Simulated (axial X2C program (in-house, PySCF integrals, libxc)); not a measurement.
# Relativistic diatomic calculation for ReAl

ReAl, single determinant with M_S = 2 and |Λ| = 1. Computed at this level: BLYP, spin-free X2C-1e, Re dyall-cv3z, Al dyall-v3z (cores contracted) (axial X2C program (in-house, PySCF integrals, libxc)).

Results in brief:

| quantity | value |
| --- | --- |
| outcome | converged |
| bond length rₑ | 2.543 Å |
| ωₑ | 283.0 cm⁻¹ |
| energy at the minimum | −16937.63635 hartree |
| depth below the fragments | 1.73 eV |
| largest ⟨S²⟩ along the curve | 6.11 |
| hardware | 1 thread of Arm Neoverse V1, 24 GiB of memory available, shared host |
| wall time | 8.8 s |
| peak memory | 0.72 GiB |

Notes:

Limits: 5 of the 10 points asked for were kept; the highest filled and lowest empty levels coincide, as for a half-filled degenerate pair.

Input:
```
{"zs": [75, 13], "q": 0, "bas": ["dyall-cv3z", "dyall-v3z"], "levels": ["PBE0", "HF", "BLYP"], "cc": true, "r0": 2.57, "thr": -2.0, "nmax": 90, "npts": 10, "nst": 2, "ntry": 6}
```

The line is the task of a batch: nuclear charges, charge, bases, the levels to run, a first guess of the distance and further settings. This report covers BLYP without spin-orbit coupling. The log is that of the reference distance 2.531 Å.

Launched within a batch (the task file carries these settings):
```bash
python <driver script> task.json out
```

Log:
```
spin-free X2C-1e  BLYP
basis functions 234  fitting functions 1200  grid points 5082
iter        total energy     max residual
   1     -16937.624083992     3.40e-01
   2     -16937.632233071     2.03e-02
   3     -16937.634922006     4.87e-02
   4     -16937.635681567     4.20e-02
   5     -16937.636143814     1.36e-02
   6     -16937.636285450     3.38e-03
   7     -16937.636309583     4.81e-03
   8     -16937.636325183     1.42e-03
   9     -16937.636327939     1.01e-03
  10     -16937.636329032     5.22e-04
  11     -16937.636329123     7.40e-05
  12     -16937.636329133     2.57e-05
  13     -16937.636329134     6.42e-06
converged
one-electron -23645.26408361  Coulomb 6860.15835689  exact exchange 0.00000000  xc functional -356.38195787  nuclear repulsion 203.85135545
```

The points of the curve:

| R (Å) | E (hartree) | dipole (D; origin at the first atom, positive when the second is positive) | highest filled (eV) | lowest empty (eV) |
| --- | --- | --- | --- | --- |
| 2.379 | −16937.632108 | −0.14 | −4.27 | −4.27 |
| 2.455 | −16937.635260 | −0.03 | −4.13 | −4.13 |
| 2.531 | −16937.636329 | 0.09 | −3.99 | −3.99 |
| 2.620 | −16937.635669 | 0.25 | −3.85 | −3.85 |
| 2.708 | −16937.633510 | 0.43 | −3.73 | −3.73 |

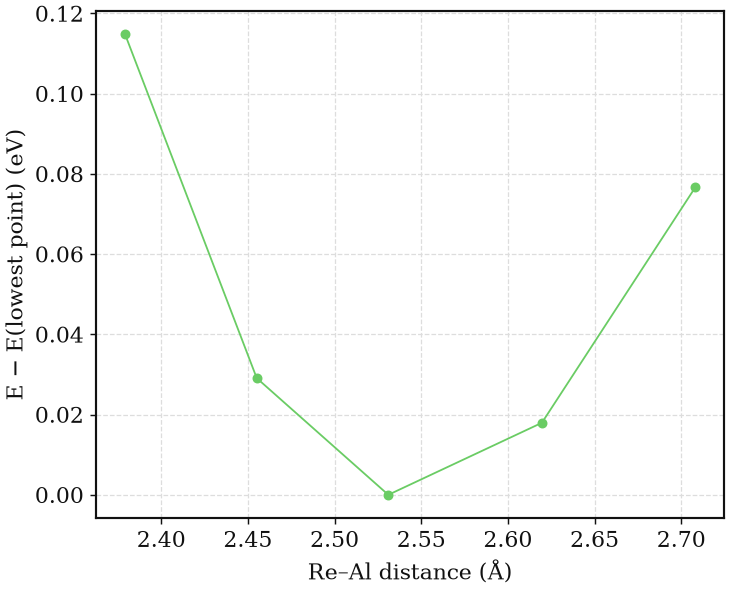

**Figure 1.** Energy at 5 bond lengths, for one set of occupations held fixed; the line joins the points. A polynomial of degree 3 through 5 points gives rₑ = 2.543 Å, ωₑ = 283.0 cm⁻¹ and Bₑ = 0.1106 cm⁻¹. The minimum lies 1.73 eV below Re + Al, each computed as one determinant at the same level.

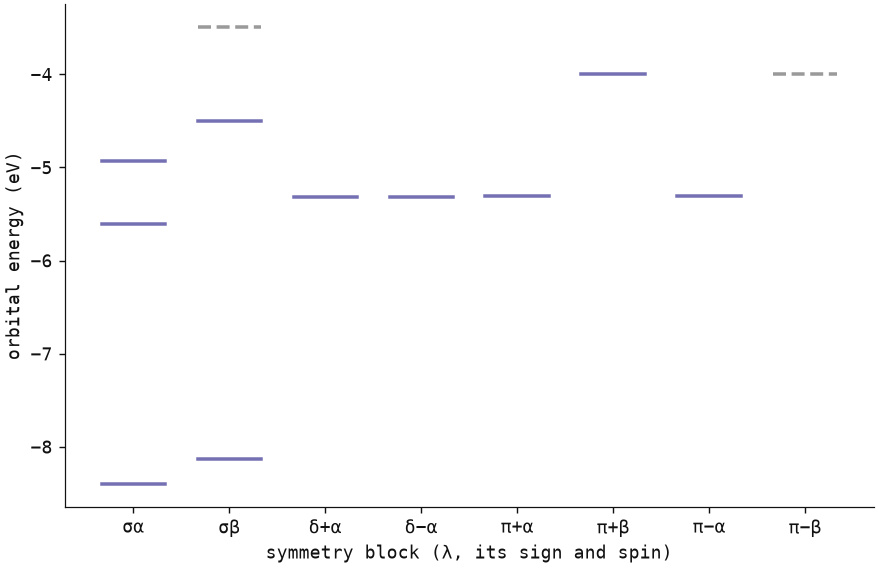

**Figure 2.** Orbital energies near the frontier at 2.53 Å, filled (solid) and empty (dashed); a label such as π−α means λ = −1 and α spin. The highest filled orbital (π+β; 73 % Re d, 22 % Al p) lies at −3.99 eV, the lowest empty one (π−β; 73 % Re d, 22 % Al p) at −3.99 eV.
